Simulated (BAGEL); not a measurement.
**C4H4S (SMILES C#CC(C)=S): RI-MP2/6-31G(d) (density fitting with qzvpp-jkfit, spherical functions)**

What is the energy change on altering one bond length of C4H4S at RI-MP2/6-31G* (density fitting with qzvpp-jkfit, spherical functions)? 

The calculation is run with BAGEL 1.2.2.

1 further run of the same task is left out (set aside as unsound or not needed). Runs told in other sessions of the task aren't counted.

**1. The system as given**

C4H4S has 9 atoms, charge 0, and is taken as a singlet. SMILES: `C#CC(C)=S`. The shape is that of a GFN2-xTB optimisation.

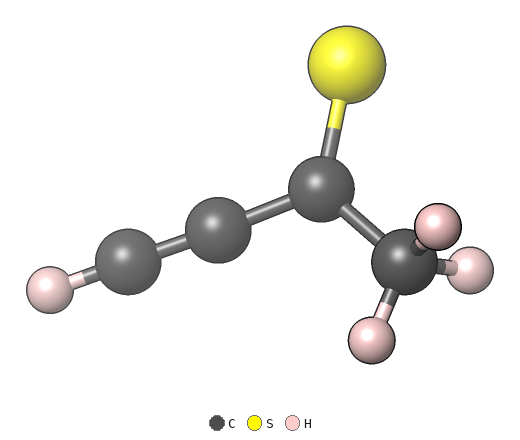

Viewed from a chosen angle; carbon dark grey, sulfur yellow, hydrogen pink.

**2. A single-point energy at RI-MP2/6-31G(d) (density fitting with qzvpp-jkfit, spherical functions)**

The input, input.json:

```json
{ "bagel" : [

{
  "title" : "molecule",
  "basis" : "6-31gs.json",
  "df_basis" : "qzvpp-jkfit",
  "angstrom" : true,
  "geometry" : [
    { "atom" : "C", "xyz" : [    0.283960,    2.234250,    0.417670 ] },
    { "atom" : "C", "xyz" : [    0.134380,    1.132010,   -0.045320 ] },
    { "atom" : "C", "xyz" : [   -0.024560,   -0.128550,   -0.635690 ] },
    { "atom" : "C", "xyz" : [   -0.158970,   -1.310140,    0.266290 ] },
    { "atom" : "S", "xyz" : [   -0.056840,   -0.260960,   -2.267390 ] },
    { "atom" : "H", "xyz" : [    0.410150,    3.192270,    0.828170 ] },
    { "atom" : "H", "xyz" : [    0.616780,   -2.039250,    0.033210 ] },
    { "atom" : "H", "xyz" : [   -1.118550,   -1.796580,    0.090080 ] },
    { "atom" : "H", "xyz" : [   -0.086350,   -1.023050,    1.312980 ] }
  ]
},
{
  "title" : "hf"
},
{
  "title" : "mp2",
  "ncore" : 9
}

]}
```

The basis set 6-31G* is read from a file made from the Basis Set Exchange's data (not shown).

Launch:

```bash
$ BAGEL_NUM_THREADS=1 BAGEL input.json > input.out
```

Output:

```text
* using 1 threads per process

  ===============================================================
  ===============================================================

  *** Geometry ***

  { "atom" : "C", "xyz" : [      0.536607,      4.222121,      0.789282 ] },
  { "atom" : "C", "xyz" : [      0.253941,      2.139189,     -0.085642 ] },
  { "atom" : "C", "xyz" : [     -0.046412,     -0.242924,     -1.201280 ] },
  { "atom" : "C", "xyz" : [     -0.300410,     -2.475806,      0.503215 ] },
  { "atom" : "S", "xyz" : [     -0.107412,     -0.493143,     -4.284746 ] },
  { "atom" : "H", "xyz" : [      0.775071,      6.032516,      1.565014 ] },
  { "atom" : "H", "xyz" : [      1.165545,     -3.853624,      0.062758 ] },
  { "atom" : "H", "xyz" : [     -2.113753,     -3.395044,      0.170227 ] },
  { "atom" : "H", "xyz" : [     -0.163178,     -1.933284,      2.481173 ] },

  Number of auxiliary basis functions:      500

  Since a DF basis is specified, we compute 2- and 3-index integrals:
    o Being stored without compression. Storage requirement is 0.027 GB

  Number of basis functions:       82
  Number of electrons      :       44

    * METHOD: MOLECULE                             0.27

  *** RHF ***

  === Nuclear Repulsion ===
   181.0086856173

      * DIIS with orbital gradients will be used.

  === RHF iteration (6-31gs.json) ===
      0       -551.11812248          0.01281351           0.07
      1       -551.20693832          0.00446884           0.06
      2       -551.21589712          0.00185292           0.06
      3       -551.21753598          0.00077442           0.06
      4       -551.21780314          0.00011659           0.07
      5       -551.21781894          0.00004444           0.06
      6       -551.21782129          0.00001824           0.06
      7       -551.21782174          0.00000781           0.06
      8       -551.21782184          0.00000444           0.06
      9       -551.21782188          0.00000259           0.07
     10       -551.21782189          0.00000158           0.07
     11       -551.21782189          0.00000050           0.07
     12       -551.21782190          0.00000020           0.07
     13       -551.21782190          0.00000011           0.07
     14       -551.21782190          0.00000005           0.07
     15       -551.21782190          0.00000002           0.06
     16       -551.21782190          0.00000001           0.06
     17       -551.21782190          0.00000001           0.06
    * SCF iteration converged.

    * Permanent dipole moment:
           (   -0.033855,    -0.161272,    -1.237807) a.u.

    * METHOD: HF                                   1.33

  *** RHF ***

  === Nuclear Repulsion ===
   181.0086856173

      * DIIS with orbital gradients will be used.

  === RHF iteration (6-31gs.json) ===
      0       -551.21782190          0.00000000           0.07
    * SCF iteration converged.

    * Permanent dipole moment:
           (   -0.033855,    -0.161271,    -1.237808) a.u.

  === DF-MP2 calculation ===

    * freezing 9 orbitals
    * 3-index integral transformation done
    * assembly done

      MP2 correlation energy:   -0.6221377701      0.04

      MP2 total energy:       -551.8399596654

    * METHOD: MP2                                  0.19

  ===============================================================
```

Run time: 1.9 s. Hardware: 1 thread of Arm Neoverse V1, shared host; peak memory 0.12 GiB.

**3. The distorted shape at the same level**

The input, mp2.json:

```json
{ "bagel": [

{
  "title": "molecule",
  "basis": "6-31gs.json",
  "df_basis": "qzvpp-jkfit",
  "angstrom": true,
  "geometry": [
    { "atom": "C", "xyz": [    0.220866,    1.755251,    0.212425 ] },
    { "atom": "C", "xyz": [    0.071286,    0.653011,   -0.250565 ] },
    { "atom": "C", "xyz": [   -0.087654,   -0.607549,   -0.840935 ] },
    { "atom": "C", "xyz": [   -0.222064,   -1.789139,    0.061045 ] },
    { "atom": "S", "xyz": [   -0.119934,   -0.739959,   -2.472635 ] },
    { "atom": "H", "xyz": [    0.410150,    3.192270,    0.828170 ] },
    { "atom": "H", "xyz": [    0.553686,   -2.518249,   -0.172035 ] },
    { "atom": "H", "xyz": [   -1.181644,   -2.275579,   -0.115165 ] },
    { "atom": "H", "xyz": [   -0.149444,   -1.502049,    1.107735 ] }
  ]
},
{
  "title": "hf",
  "charge": 0
},
{
  "title": "mp2",
  "charge": 0,
  "ncore": 9
}

]}
```

The basis set 6-31G* is read from a file made from the Basis Set Exchange's data (not shown).

Launch:

```bash
$ BAGEL_NUM_THREADS=1 BAGEL mp2.json > mp2.out
```

Output:

```text
* using 1 threads per process

  ===============================================================
  ===============================================================

  *** Geometry ***

  { "atom" : "C", "xyz" : [      0.417376,      3.316944,      0.401425 ] },
  { "atom" : "C", "xyz" : [      0.134711,      1.234012,     -0.473499 ] },
  { "atom" : "C", "xyz" : [     -0.165642,     -1.148101,     -1.589137 ] },
  { "atom" : "C", "xyz" : [     -0.419640,     -3.380983,      0.115358 ] },
  { "atom" : "S", "xyz" : [     -0.226642,     -1.398320,     -4.672603 ] },
  { "atom" : "H", "xyz" : [      0.775071,      6.032516,      1.565014 ] },
  { "atom" : "H", "xyz" : [      1.046315,     -4.758801,     -0.325099 ] },
  { "atom" : "H", "xyz" : [     -2.232984,     -4.300221,     -0.217630 ] },
  { "atom" : "H", "xyz" : [     -0.282408,     -2.838461,      2.093316 ] },

  Number of auxiliary basis functions:      500

  Since a DF basis is specified, we compute 2- and 3-index integrals:
    o Being stored without compression. Storage requirement is 0.027 GB

  Number of basis functions:       82
  Number of electrons      :       44

    * METHOD: MOLECULE                             0.28

  *** RHF ***

  === Nuclear Repulsion ===
   179.3507386723

      * DIIS with orbital gradients will be used.

  === RHF iteration (6-31gs.json) ===
      0       -551.00769276          0.01306898           0.07
      1       -551.10881572          0.00462959           0.06
      2       -551.12016500          0.00153020           0.06
      3       -551.12183660          0.00024804           0.07
      4       -551.12189739          0.00009034           0.07
      5       -551.12190880          0.00003476           0.07
      6       -551.12190972          0.00002006           0.07
      7       -551.12191006          0.00000632           0.07
      8       -551.12191012          0.00000283           0.07
      9       -551.12191014          0.00000119           0.07
     10       -551.12191014          0.00000046           0.07
     11       -551.12191014          0.00000018           0.07
     12       -551.12191014          0.00000008           0.06
     13       -551.12191014          0.00000005           0.06
     14       -551.12191014          0.00000002           0.07
     15       -551.12191014          0.00000001           0.07
     16       -551.12191014          0.00000001           0.06
    * SCF iteration converged.

    * Permanent dipole moment:
           (   -0.066309,    -0.412593,    -1.359115) a.u.

    * METHOD: HF                                   1.29

  *** RHF ***

  === Nuclear Repulsion ===
   179.3507386723

      * DIIS with orbital gradients will be used.

  === RHF iteration (6-31gs.json) ===
      0       -551.12191014          0.00000000           0.06
    * SCF iteration converged.

    * Permanent dipole moment:
           (   -0.066309,    -0.412593,    -1.359115) a.u.

  === DF-MP2 calculation ===

    * freezing 9 orbitals
    * 3-index integral transformation done
    * assembly done

      MP2 correlation energy:   -0.6337614281      0.04

      MP2 total energy:       -551.7556715666

    * METHOD: MP2                                  0.19

  ===============================================================
```

Run time: 1.9 s. Hardware: 1 thread of Arm Neoverse V1, shared host; peak memory 0.12 GiB.

**4. Summary of results**

At RI-MP2/6-31G* (density fitting with qzvpp-jkfit, spherical functions), 9 core orbitals frozen:

| quantity | value |
| --- | --- |
| first shape: total energy | -551.83996 Eh |
| first shape: correlation energy (9 core orbitals frozen) | -622.1 mEh |
| distorted shape: total energy | -551.75567 Eh |
| distorted shape: correlation energy (9 core orbitals frozen) | -633.8 mEh |
| energy change with the C1–H6 bond stretched from 1.050 to 1.575 Å | 2.294 eV |

In words: One bond (distorted shape) is far stretched, which a spin-restricted single reference describes badly; perturbation theory on it can break down and give far too much correlation. With the C1–H6 bond stretched from 1.050 to 1.575 Å the energy rises by 2.29 eV (53 kcal/mol). The first shape isn't relaxed at this level, so the change isn't measured from a minimum. A restricted reference can't describe the breaking bond well at this length.
